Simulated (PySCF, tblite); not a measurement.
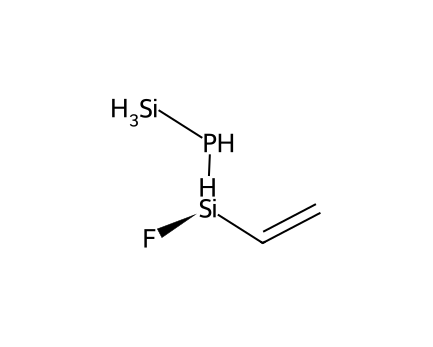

Skeletal drawing of a molecule.

Question: Give its SMILES.

Answer: C=C[Si@@H](F)P[SiH3]

Question: Give the formula, hydrogens included.

Answer: C2H8FPSi2.

Question: An optimisation with GFN2-xTB gave a structure of which point group?

Answer: C1.

The parts below concern this one geometry. Atoms keep their numbers from picture to picture. Computed geometry: GFN2-xTB optimisation. A GFN2-xTB frequency run at this geometry shows a minimum.

### Shape

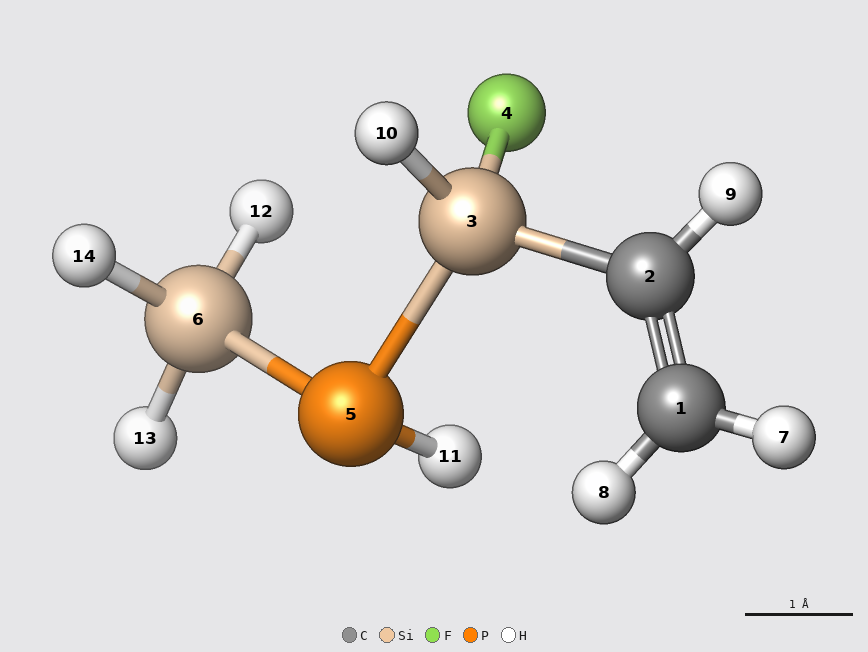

The atoms are numbered. A GFN2-xTB frequency run at this geometry shows a minimum.

Question: How are the neighbours of atom 6 arranged?

Answer: Si6 has 4 neighbours (P5 at 2.23, H12 at 1.46, H13 at 1.46, H14 at 1.46 Å); the arrangement is tetrahedral.

Question: Describe the coordination of atom 2.

Answer: C2 has 3 neighbours (C1 at 1.32, Si3 at 1.88, H9 at 1.08 Å); the arrangement is trigonal planar.

Question: How are the neighbours of atom 3 arranged?

Answer: Si3 has 4 neighbours (C2 at 1.88, F4 at 1.63, P5 at 2.23, H10 at 1.46 Å); the arrangement is tetrahedral.

Question: How are the neighbours of atom 1 arranged?

Answer: C1 has 3 neighbours (C2 at 1.32, H7 at 1.08, H8 at 1.08 Å); the arrangement is trigonal planar.

Question: What is the dihedral angle C1–C2–Si3–P5?

Answer: 17° in size, that is syn (eclipsed).

### Electronic properties

A GFN2-xTB frequency run at this geometry shows a minimum. Properties computed with B3LYP/def2-SVPD, gas phase (PySCF 2.14.0). Excitations: vertical, linear response.

Question: Estimate the mean static polarisability.

Answer: 105.6 bohr³.

Question: What is the lowest vertical singlet excitation?

Answer: 5.35 eV.

Question: Give the dipole moment at this level.

Answer: 1.28 D.

Question: Estimate the HOMO–LUMO gap.

Answer: 6.11 eV.

### NMR shielding

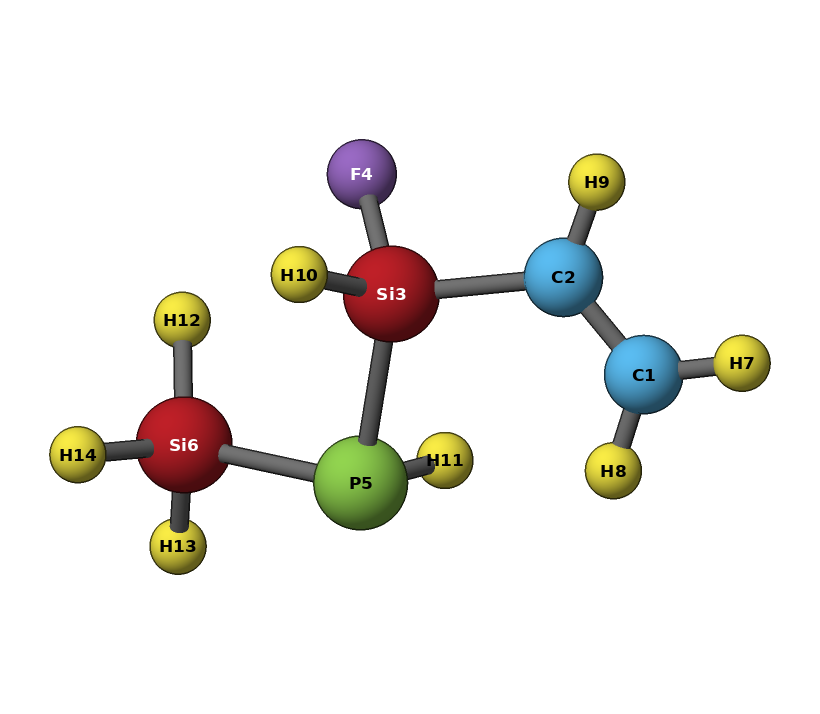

A GFN2-xTB frequency run at this geometry shows a minimum. Properties computed with GIAO PBE0/pcSseg-1 NMR shielding, non-relativistic, gas phase (PySCF 2.14.0). Principal shieldings σ11 ≤ σ22 ≤ σ33, span Ω = σ33 − σ11, skew κ = 3(σiso − σ22)/Ω.

Give the shielding tensors of the F atoms.

```tsv
atom	σ11	σ22	σ33	σiso	Ω	κ
F4	337.3	364.3	379.5	360.4	42.2	−0.28
```

Shieldings and span in ppm.

### Charges

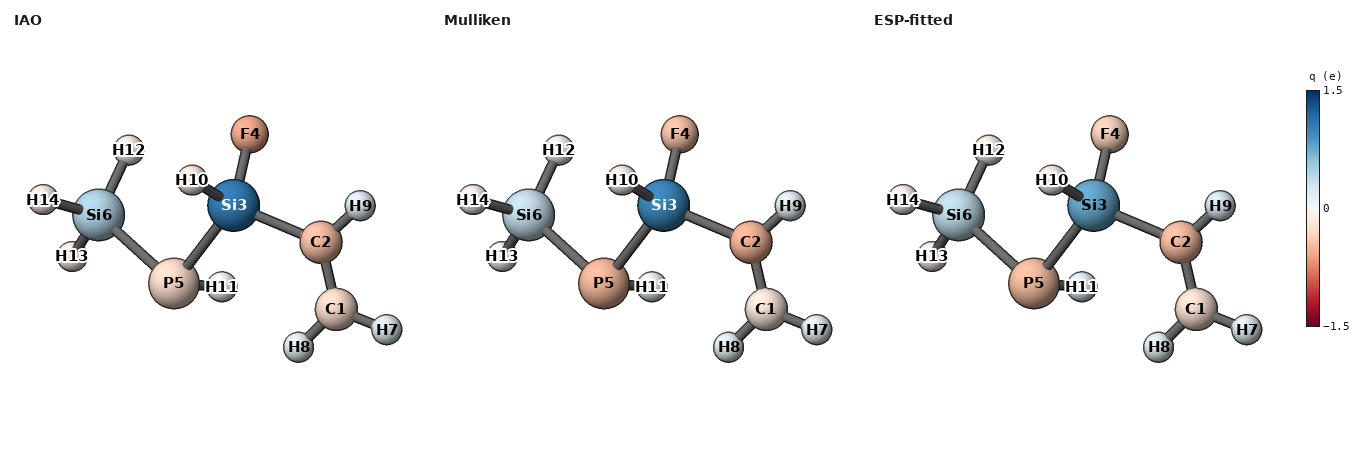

Atomic charges of one calculation by 3 schemes, on one colour scale. A GFN2-xTB frequency run at this geometry shows a minimum. Level of theory: PBE0/pcSseg-1 (PySCF 2.14.0).

Question: On which atom do the schemes disagree most?

Answer: On Si3 (from 0.75 to 1.03 e).

List the charges (e), one line for each set of equivalent atoms.

| atom | IAO | Mulliken | ESP-fitted |
| --- | --- | --- | --- |
| C1 | −0.26 | −0.15 | −0.21 |
| C2 | −0.44 | −0.50 | −0.45 |
| Si3 | 1.03 | 0.96 | 0.75 |
| F4 | −0.54 | −0.43 | −0.34 |
| P5 | −0.25 | −0.47 | −0.45 |
| Si6 | 0.43 | 0.33 | 0.37 |
| H7 | 0.16 | 0.13 | 0.16 |
| H8 | 0.15 | 0.14 | 0.13 |
| H9 | 0.16 | 0.14 | 0.21 |
| H10 | −0.14 | −0.09 | −0.11 |
| H11 | 0.01 | 0.09 | 0.16 |
| H12 | −0.10 | −0.04 | −0.09 |
| H13 | −0.10 | −0.05 | −0.07 |
| H14 | −0.10 | −0.05 | −0.07 |

Mulliken values depend strongly on the basis set and can even reverse the polarity of a bond. The geometry is semi-empirical. Around P, Si such bond lengths and angles can be off by a tenth of an ångström or more and by several degrees, and values that hang on the shape move with them.

Wall times with 14 atoms in the input: PBE0/pcSseg-1 NMR shielding in PySCF, 33 s; TDDFT B3LYP/def2-SVPD in PySCF, 56 s. They ran on one thread of Arm Neoverse N1. Each time covers all that its run computed. The hosts were shared, so the times are rough.
